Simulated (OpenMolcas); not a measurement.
**One shape, several levels: MgHCl (SMILES [MgH][Cl])**

Wanted: a comparison of 4 runs (HF/def2-SVP, HF/def2-TZVP, B3LYP/6-31G*, PBE/def2-TZVP) of MgHCl. 

Program for the calculation: OpenMolcas 26.06.

8 further runs of the same task are left out: 4 that didn't finish, 4 set aside as unsound or not needed.

## 1. The molecule

MgHCl: 3 atoms, total charge 0, spin state singlet. As SMILES, `[MgH][Cl]`. Geometry: relaxed at PBE0-D4/def2-TZVP.

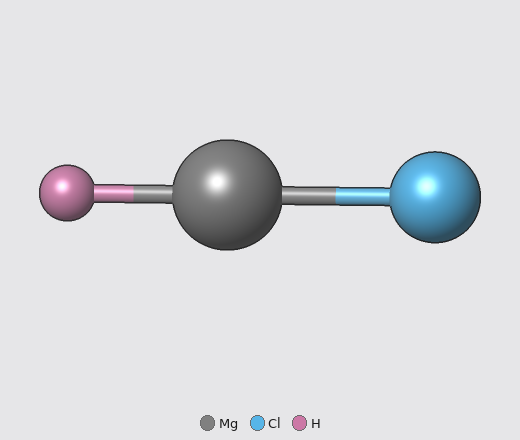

The structure, seen from a chosen angle (magnesium grey, chlorine blue, hydrogen pink).

## 2. Energy and gradient at HF/def2-SVP (run 1)

File coord.xyz:

```xyz
3

Mg    -0.150000    -0.002000    -0.082600
Cl     1.766500    -0.265500     0.937500
H     -1.627500     0.202700    -0.868200
```

File calc.input:

```
* ClHMg Hartree-Fock

&GATEWAY
 BasLib=$CurrDir
 Coord=coord.xyz
 Basis=def2-SVP
 Group=NoSym

&SEWARD

&SCF
 Thresholds=1e-10 1e-07 1e-07 1e-05
 PrOrbitals=1

&ALASKA
```

The basis set def2-SVP is read from a file made from the Basis Set Exchange's data (not shown).

Run with:

```console
$ export MOLCAS_MEM=1860
$ pymolcas calc.input > calc.log
```

Standard output:

```text
--- Start Module: gateway ---
[...]
--- Stop Module: gateway /rc=_RC_ALL_IS_WELL_ ---
[...]
      Basis functions           41
[...]
--- Start Module: scf ---
[...]
       Convergence after  12 Iterations
[...]
::    Total SCF energy                               -659.5396553040
[...]
      Total spin, S                                     0.0000000000
[...]
      Total electronic charge=   30.000000
      Total            charge=   -0.000000
[...]
      Dipole Moment (debye):
      Origin of the operator (angstrom)=    0.9428   -0.1522    0.4991
                   X= -1.3144E+00               Y=  1.7665E-01               Z= -7.0179E-01           Total=  1.5004E+00
      Quadrupole Moment (debye*angstrom):
[...]
--- Stop Module: scf /rc=_RC_ALL_IS_WELL_ ---
--- Start Module: alaska ---
[...]
 *              Molecular gradients               *
 **************************************************
  Irreducible representation: a
 ------------------------------------------------------------------------------------------
                              X                       Y                       Z
 ------------------------------------------------------------------------------------------
  MG1               6.02737053226221E-03   -8.47950647659745E-04    3.19792106248418E-03
  CL2              -6.44358750512275E-03    8.94499697537521E-04   -3.42516560217287E-03
  H3                4.16216972851657E-04   -4.65490498770538E-05    2.27244539712457E-04
 ------------------------------------------------------------------------------------------
--- Stop Module: alaska /rc=_RC_ALL_IS_WELL_ ---
[...]
```

Wall time 2.1 s (1 thread of Intel Xeon Platinum 8488C (Sapphire Rapids), shared host); peak memory 0.38 GiB.

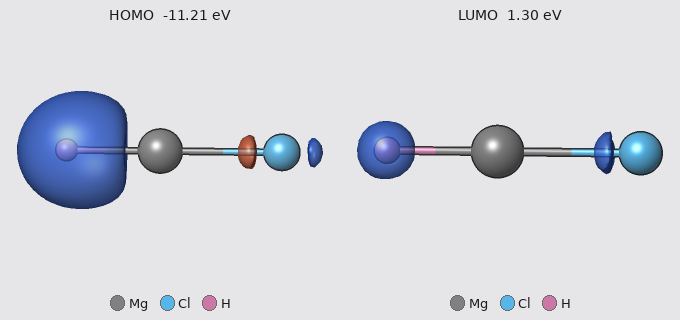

Frontier orbitals of this run, surfaces at ±0.2 Å^-3/2.

## 3. Energy and gradient at HF/def2-TZVP (run 2)

File mol.input:

```
&GATEWAY
BASLIB=$CurrDir
COORD
3
angstrom
Mg      -0.150000      -0.002000      -0.082600
Cl       1.766500      -0.265500       0.937500
H       -1.627500       0.202700      -0.868200
BASIS=def2-TZVP
GROUP=NoSym
&SEWARD
&SCF
THRESHOLDS=1e-10 1e-07 1e-07 1e-05
PRORBITALS=0
&ALASKA
```

The basis set def2-TZVP is read from a file made from the Basis Set Exchange's data (not shown).

Run with:

```console
$ export MOLCAS_MEM=1860
$ pymolcas mol.input > mol.log
```

Standard output:

```text
--- Start Module: gateway ---
[...]
--- Stop Module: gateway /rc=_RC_ALL_IS_WELL_ ---
[...]
      Basis functions           75
[...]
--- Start Module: scf ---
[...]
       Convergence after  11 Iterations
[...]
::    Total SCF energy                               -659.7677140861
[...]
      Total spin, S                                     0.0000000000
[...]
      Total electronic charge=   30.000000
      Total            charge=   -0.000000
[...]
      Dipole Moment (debye):
      Origin of the operator (angstrom)=    0.9428   -0.1522    0.4991
                   X= -1.3853E+00               Y=  1.8644E-01               Z= -7.3953E-01           Total=  1.5814E+00
      Quadrupole Moment (debye*angstrom):
[...]
--- Stop Module: scf /rc=_RC_ALL_IS_WELL_ ---
[...]
--- Start Module: alaska ---
[...]
 *              Molecular gradients               *
 **************************************************
  Irreducible representation: a
 ------------------------------------------------------------------------------------------
                              X                       Y                       Z
 ------------------------------------------------------------------------------------------
  MG1               1.24442604162489E-03   -1.89206955140131E-04    6.52698529193252E-04
  CL2              -1.60725477865675E-03    2.29032401231288E-04   -8.51196500641471E-04
  H3                3.62828737030529E-04   -3.98254460926006E-05    1.98497971440004E-04
 ------------------------------------------------------------------------------------------
--- Stop Module: alaska /rc=_RC_ALL_IS_WELL_ ---
[...]
```

Wall time 4.8 s (1 thread of Intel Xeon Platinum 8488C (Sapphire Rapids), shared host); peak memory 0.43 GiB.

Run 3 isn't shown in full; the table further down has it.

## 4. Energy and gradient at PBE/def2-TZVP (run 4)

File test.inp:

```
* ClHMg Kohn-Sham DFT
>>> EXPORT MOLCAS_PRINT=2
&gateway
baslib=$CurrDir
coord
3
angstrom
Mg      -0.150000      -0.002000      -0.082600
Cl       1.766500      -0.265500       0.937500
H       -1.627500       0.202700      -0.868200
basis=def2-TZVP
group=NoSym
&seward
gridinput
Grid=UltraFine
End of Grid
&scf
ksdft=PBE
thresholds=1e-10 1e-07 1e-07 1e-05
prorbitals=1
&alaska
```

The basis set def2-TZVP is read from a file made from the Basis Set Exchange's data (not shown).

Run with:

```console
$ export MOLCAS_MEM=1860
$ pymolcas test.inp > test.log
```

Standard output:

```text
--- Start Module: gateway ---
[...]
--- Stop Module: gateway /rc=_RC_ALL_IS_WELL_ ---
[...]
      Basis functions           75
[...]
--- Start Module: scf ---
[...]
       Convergence after  12 Iterations
[...]
::    Total KS-DFT energy                            -660.6309402274
[...]
      Total spin, S                                     0.0000000000
[...]
      Total electronic charge=   30.000000
      Total            charge=   -0.000000
[...]
      Dipole Moment (debye):
      Origin of the operator (angstrom)=    0.9428   -0.1522    0.4991
                   X= -1.3103E+00               Y=  1.7682E-01               Z= -6.9921E-01           Total=  1.4957E+00
      Quadrupole Moment (debye*angstrom):
[...]
--- Stop Module: scf /rc=_RC_ALL_IS_WELL_ ---
[...]
--- Start Module: alaska ---
[...]
 *              Molecular gradients               *
 **************************************************
  Irreducible representation: a
 ------------------------------------------------------------------------------------------
                              X                       Y                       Z
 ------------------------------------------------------------------------------------------
  MG1               1.28846312011888E-03   -1.91479582761334E-04    6.78158705960996E-04
  CL2              -2.91058036973624E-03    4.07166196434217E-04   -1.54548737264371E-03
  H3                1.62211724959960E-03   -2.15686613673716E-04    8.67328666666500E-04
 ------------------------------------------------------------------------------------------
--- Stop Module: alaska /rc=_RC_ALL_IS_WELL_ ---
[...]
```

It took 9.9 s on 1 thread of Intel Xeon Platinum 8488C (Sapphire Rapids), shared host; peak memory 0.43 GiB.

## 5. All runs side by side

| run | level | Cartesian functions | integration grid | energy (Eh) | dipole moment (D) | HOMO energy (eV) | LUMO energy (eV) | wall time |
| --- | --- | --- | --- | --- | --- | --- | --- | --- |
| 1 | HF/def2-SVP | no | – | -659.539655 | 1.50 | -11.21 | 1.30 | 2.1 s |
| 2 | HF/def2-TZVP | no | – | -659.767714 | 1.58 | -11.22 | 1.25 | 4.8 s |
| 3 | B3LYP/6-31G* (Cartesian functions) | yes | UltraFine | -660.941452 | 1.60 | -8.10 | -1.17 | 5.4 s |
| 4 | PBE/def2-TZVP | no | UltraFine | -660.630940 | 1.50 | -7.08 | -1.68 | 9.9 s |

## 6. Outcome

```
                       quantity          value
            run 4: total energy  -660.63094 Eh
           run 4: dipole moment         1.50 D
             run 4: HOMO energy       -7.08 eV
             run 4: LUMO energy       -1.68 eV
           run 4: HOMO–LUMO gap        5.40 eV
run 4: largest force on an atom     0.171 eV/Å
```

In words: The dipole moment (its size) runs from 1.50 D (PBE/def2-TZVP) to 1.60 D (B3LYP/6-31G*). The two ends differ in method and basis. The HOMO–LUMO gap runs from 5.40 eV (PBE/def2-TZVP) to 12.51 eV (HF/def2-SVP). Totals of different functionals can't be ranked against each other. All runs together took 22 s, the longest 9.9 s.
